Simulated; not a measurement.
Given this structure, the end point of a relaxation (final pressure about 3.6 GPa) with DFT, PAW plane waves, pbe; the starting structure was generated, so it need not be a known form of this composition, written in its standard cell:

```
Sn Rh Se Cd
1.0
     5.91720    0.00000    0.00000
     0.00000    5.91720    0.00000
     0.00000    0.00000   11.37827
Sn Rh Se Cd
2 4 8 2
Direct
  0.50000 0.50000 0.00000
  0.00000 0.00000 0.50000
  0.00000 0.50000 0.75000
  0.50000 0.00000 0.75000
  0.50000 0.00000 0.25000
  0.00000 0.50000 0.25000
  0.74617 0.74617 0.64720
  0.24617 0.75383 0.85280
  0.25383 0.25383 0.64720
  0.75383 0.24617 0.85280
  0.24617 0.24617 0.14720
  0.74617 0.25383 0.35280
  0.75383 0.75383 0.14720
  0.25383 0.74617 0.35280
  0.00000 0.00000 0.00000
  0.50000 0.50000 0.50000
```

Predict the [001] zone-axis pattern (100 kV, kinematic, B = 0.5 Å²).

Answer. The spots form a square net with both shortest vectors at d = 2.96 Å, 90.0° apart. They are 2 0 0 and 0 2 0. The pattern has symmetry 4mm. The lattice centring (I) removes all reflections that break h + k + l = 2n; reflections such as 1 -1 0, 1 1 0, 1 -3 0 are allowed by the space group alone, but for these atoms absent or too weak to see.

Strongest reflections with d > 1.29 Å, one of each family (|F|² from tabulated Gaussian fits of the electron scattering factors, times a small damping for the curvature of the Ewald sphere):

```tsv
hkl	d (Å)	I (strongest = 100)
2 2 0	2.092	100
4 0 0	1.479	47
2 0 0	2.959	3
4 2 0	1.323	1
```

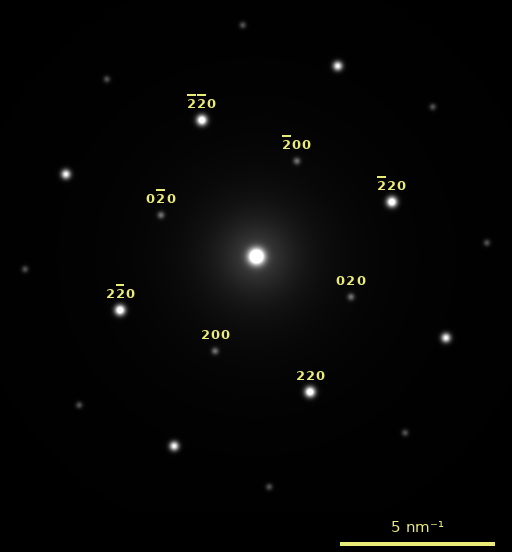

Calculated pattern, seen from the source side with [001] pointing towards the source.

Time and hardware: the run behind this (8 atoms in its input) took 3.4 min of wall time on 2 threads (processor not recorded). The command was `dft run input.yaml --threads 2 --pin off --max-ram 2560MiB --backend cpu --events-out ev --progress --plain --runs-dir out`. The program was a development build.
